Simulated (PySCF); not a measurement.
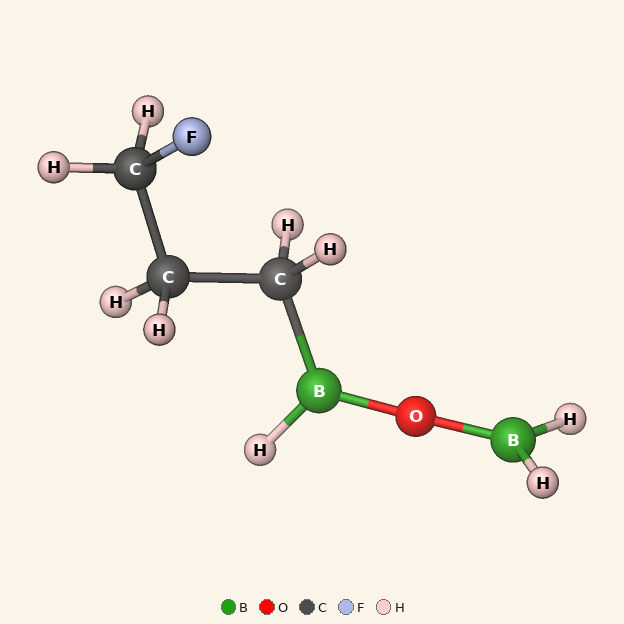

The geometry was computed by an optimisation with GFN2-xTB. No frequency run is at hand to confirm it as a minimum. Method: PBE0/pcSseg-1, gas phase (PySCF 2.14.0).

Question: What is the HOMO energy (Kohn–Sham orbital)?

Answer: −8.38 eV.

Question: Estimate the HOMO–LUMO gap.

Answer: 7.81 eV.

Question: Give the dipole moment at this level.

Answer: 1.72 D.

The geometry is semi-empirical. Around B such bond lengths and angles can be off by a tenth of an ångström or more and by several degrees, and values that hang on the shape move with them.

Time and hardware: the PBE0/pcSseg-1 NMR shielding run behind this (16 atoms in its input) needed 28 s on one thread (processor not recorded).
